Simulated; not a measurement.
# Pair distributions of amorphous In₂O₃

Amorphous In₂O₃ at 6.59 g/cm³. 75 atoms were held at 2600 K for 0.7 ps with the machine-learned potential MACE-MP-0b2 and cooled to 300 K within 2.7 ps, a quench that leaves the atoms little time to order. After that the atoms were relaxed with PBE in the fixed cell. The density is an input, not a result. g(r) compares the number of pairs at each distance with that of a uniform spread of atoms; distances are smeared by 0.09 Å.

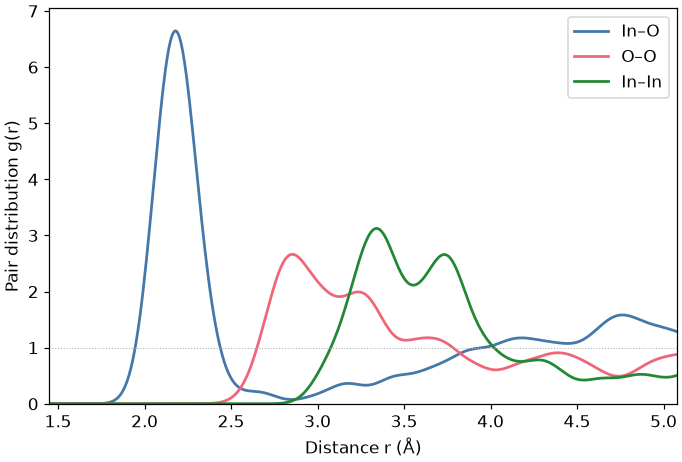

**Whose first peak comes first?** In–O, at 2.18 Å.

**How many O neighbours has an In atom, and does the number depend on a cutoff?** The In–O bonds average 2.22 Å, with a spread of 0.12 Å. Any cutoff between 2.72 and 2.93 Å counts the same neighbours: 5.60 for each In atom on average.

Values given without a source come from calculations.

The run (relaxation of atoms, PBE, In2O3, 75 atoms, k-mesh 1×1×1, cutoff 420 eV) took 5 min on 4 threads of Arm Neoverse V1, shared host.
